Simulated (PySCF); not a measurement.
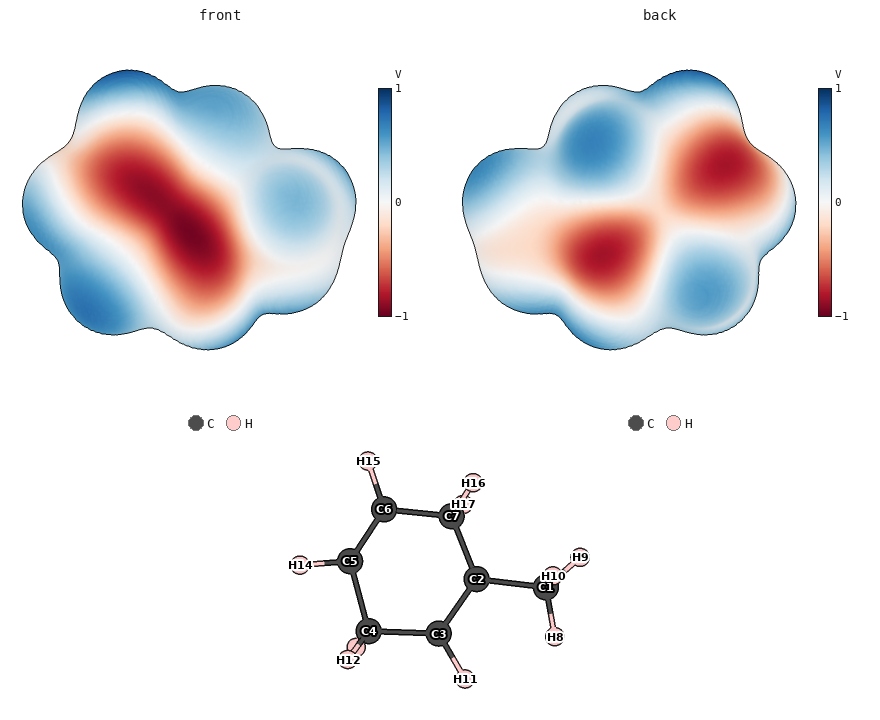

Figure 1: C$_{7}$H$_{10}$. The electrostatic potential painted on the density surface at 0.002 e/bohr³, seen from the front and from behind; the colour scale runs from red (negative) to blue (positive). The bare structure is drawn below in the same view.

Geometry: GFN2-xTB, MD frame at 250 fs, 600 K.

The calculation used PySCF 2.14.0, PBE0/pcSseg-1, SCF density, gas phase, non-relativistic.

Input file:

```
{"job": {"kind": "nmr", "xc": "PBE0", "basis": "pcSseg-1", "pop": false}, "charge": 0, "multiplicity": 1}
C      1.494500    -0.993400    -0.032400
C      0.177300    -0.244800    -0.005300
C     -0.981600    -0.956800    -0.398600
C     -2.365300    -0.443700    -0.169300
C     -2.230200     0.843100     0.685600
C     -1.168400     1.529500     1.075100
C      0.149000     1.181300     0.384700
H      1.314000    -1.878700    -0.607900
H      2.414800    -0.455200    -0.296000
H      1.681100    -1.350000     1.015000
H     -0.785100    -1.914200    -0.945600
H     -3.018000    -1.163700     0.299400
H     -2.700500    -0.178600    -1.160500
H     -3.276100     0.930000     1.134900
H     -1.143700     2.419500     1.714400
H      0.800500     1.297100     1.260800
H      0.497700     1.763500    -0.384700
```

Launched as:

```sh
OMP_NUM_THREADS=1 python probes_run.py task.json out
```

> Describe the electrostatic potential map.

The most negative region (about −0.9 V, or −21 kcal/mol for a unit charge) lies over the π face of C2, C3, C5 and C6, the most positive (about +0.8 V, or +18 kcal/mol for a unit charge) over H15.

> What dipole moment does the calculation give?

Its dipole moment is 0.23 D.

The PBE0/pcSseg-1 NMR shielding run behind this (17 atoms in its input) needed 24 s of wall time on one thread of Arm Neoverse V1, with a peak memory of 0.75 GiB. The host was shared, so the time is rough.
